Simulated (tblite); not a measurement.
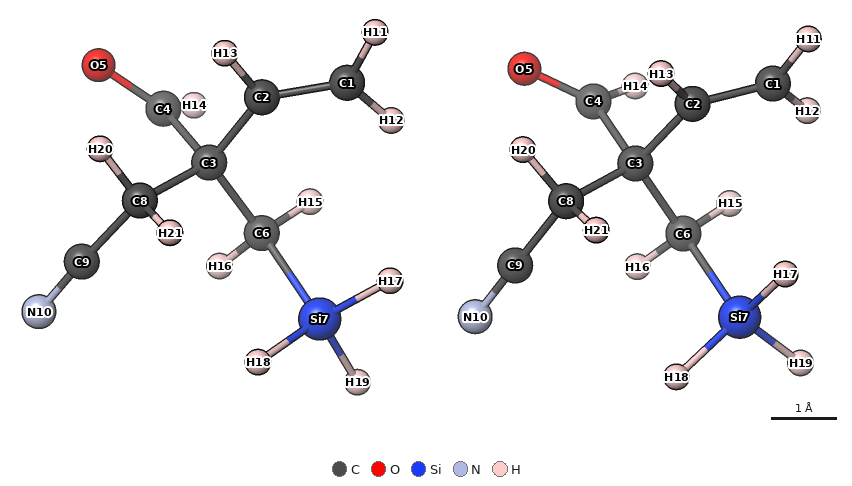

Two geometries of C7H11NOSi, drawn at one scale. One is the start of a relaxation, the other its converged end. The picture is a ball-and-stick view, seen face on.

The calculation used tblite 0.8.0, GFN2-xTB geometry optimisation, gas phase. 

### Which geometry has the lower energy?

The right one is the relaxed one. Over 99 geometry steps the energy falls by 7.14 kcal/mol. The atom that moves furthest after the best rigid fit is H17 (0.64 Å). Largest moves by element: H 0.64 Å, C 0.24 Å, N 0.18 Å, Si 0.15 Å, O 0.06 Å. Among the contacts that change: C3–C6 1.566 → 1.529 Å, C8–C9 1.476 → 1.439 Å, C4–O5 1.233 → 1.197 Å, C6–Si7 1.878 → 1.909 Å. Among the angles between lasting bonds that change: C3–C6–Si7 120.0° → 115.1°, C1–C2–H13 115.6° → 119.6°, C3–C4–H14 116.5° → 112.9°. Among other motions, groups turn about C6–Si7 by about 20°.

Cost: the GFN2-xTB geometry optimisation behind this (21 atoms in its input) took 1.6 s on one thread of Arm Neoverse N1, with a peak memory of 0.18 GiB. The host was shared with other jobs, which can slow a run.
